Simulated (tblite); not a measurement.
## CH₇O₂Si₂: single-point calculation

CH₇O₂Si₂, multiplicity 2, SMILES C[Si](O)O[SiH3], computed with GFN2-xTB, R-SCC, ddCOSMO solvent (tblite 0.8.0).

The geometry: force field.

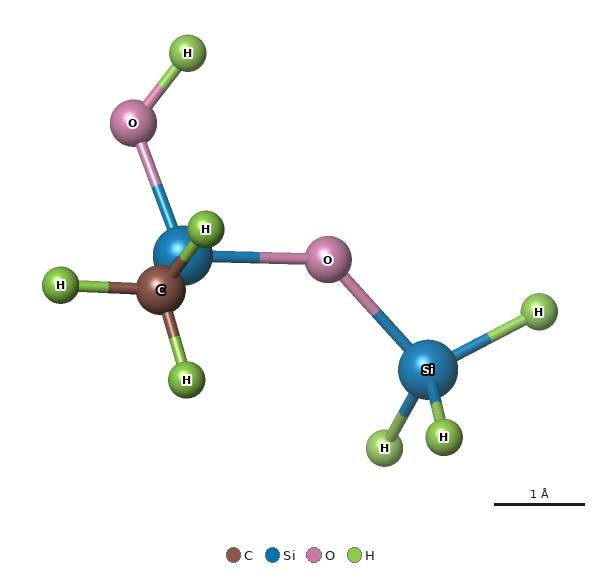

*The structure as given in the input (ball-and-stick view, seen at a tilt).*

Bond lengths as drawn: C–H 1.05 to 1.14 Å, C–Si 1.87 Å, H–O 1.01 Å, H–Si 1.45 to 1.47 Å and O–Si 1.64 to 1.69 Å.

### Input (calc.py)
```python
# GFN2-xTB single point
import json
import numpy as np
from tblite.interface import Calculator

symbols = ["C", "Si", "O", "O", "Si", "H", "H", "H", "H", "H", "H", "H"]
numbers = np.array([6, 14, 8, 8, 14, 1, 1, 1, 1, 1, 1, 1])
positions = np.array([  # bohr
    [-1.551087, -0.452400, 3.239746],
    [-0.504935, 1.840404, 0.774032],
    [1.191661, 4.161744, 1.932056],
    [1.283691, 0.467140, -1.493829],
    [0.667262, -1.459624, -3.967669],
    [-2.737268, 0.651767, 4.664222],
    [-0.017197, -1.316194, 4.167602],
    [-2.787346, -1.792216, 2.385779],
    [3.047183, 3.816302, 2.222318],
    [-1.108702, -0.220720, -5.679950],
    [3.081198, -1.961914, -5.176905],
    [-0.418763, -3.838412, -3.002964],
])

calculator = Calculator("GFN2-xTB", numbers, positions, charge=0, uhf=1)
calculator.add("ddX-solvation", 40, "cosmo")
sp = calculator.singlepoint()

print(f"E(total): {sp.get('energy') * 2625.4996:.8f} kJ/mol")
eps = np.atleast_2d(sp.get("orbital-energies")) * 27.211386
occ = np.atleast_2d(sp.get("orbital-occupations"))
filled = occ.sum(axis=0) if eps.shape[0] == 1 else occ[0]
homo = np.nonzero(filled > 0.5)[0].max()
print(f"HOMO {eps[0, homo]:.4f} eV")
if homo + 1 < eps.shape[1]:
    print(f"LUMO {eps[0, homo + 1]:.4f} eV, gap {eps[0, homo + 1] - eps[0, homo]:.4f} eV")
mu = sp.get("dipole") * 2.541746
print(f"dipole: {np.linalg.norm(mu):.4f} D, components " + " ".join(f"{c:.4f}" for c in mu))
q = sp.get("charges")
print("Charges:", " ".join(f"{s}{i + 1}={c:+.4f}" for i, (s, c) in enumerate(zip(symbols, q))))
out = {k: np.asarray(sp.get(k)).tolist() for k in ("energy", "gradient", "charges", "dipole", "orbital-energies", "orbital-occupations")}
out.update(symbols=symbols, positions=(positions * 0.529177210903).tolist())
json.dump(out, open("results.json", "w"))
```

Run on 1 thread of Arm Neoverse V1, 24 GiB of memory available, shared host.

Launch command:
```bash
python calc.py
```

### Log
```
------------------------------------------------------------
  cycle        total energy    energy error   density error
------------------------------------------------------------
      1     -17.08352796132  -1.7218134E+01   3.3225290E-01
      2     -17.36485253220  -2.8132457E-01   1.3086762E-01
      3     -17.37503853638  -1.0186004E-02   5.5708137E-02
      4     -17.37860403241  -3.5654960E-03   2.4848875E-02
      5     -17.37902088172  -4.1684931E-04   1.2394663E-02
      6     -17.37914449370  -1.2361198E-04   5.4772068E-03
      7     -17.37914939179  -4.8980926E-06   3.5526995E-03
      8     -17.37915408715  -4.6953560E-06   1.6778258E-03
      9     -17.37915564222  -1.5550731E-06   6.8775141E-04
     10     -17.37915658496  -9.4273758E-07   2.0161849E-04
     11     -17.37915666431  -7.9349761E-08   1.0030205E-04
     12     -17.37915665811   6.1956911E-09   8.5549080E-05
     13     -17.37915669286  -3.4749615E-08   1.9161005E-05
------------------------------------------------------------

 total:                                   0.188 sec
E(total): -45628.96894544 kJ/mol
HOMO -7.7364 eV
LUMO -4.8673 eV, gap 2.8691 eV
dipole: 1.8748 D, components 0.4323 -1.7348 0.5643
Charges: C1=-0.1876 Si2=+0.5234 O3=-0.5018 O4=-0.5090 Si5=+0.5232 H6=+0.0296 H7=+0.0460 H8=+0.0457 H9=+0.3255 H10=-0.0921 H11=-0.0970 H12=-0.1058
```

### Results in brief

- outcome: converged
- total energy: −17.379157 hartree
- basis functions: 37
- largest force: 2.368 eV/Å
- dipole moment: 1.87 D
- peak memory: 0.069 GiB

### Remarks

Settings chosen away from the usual ones: epsilon. The record of the run, not the program, notes: no spin polarisation.

Cost: the tblite run behind this (12 atoms in its input) took 0.34 s of wall time on one thread of Arm Neoverse V1. The machine was shared with other jobs.
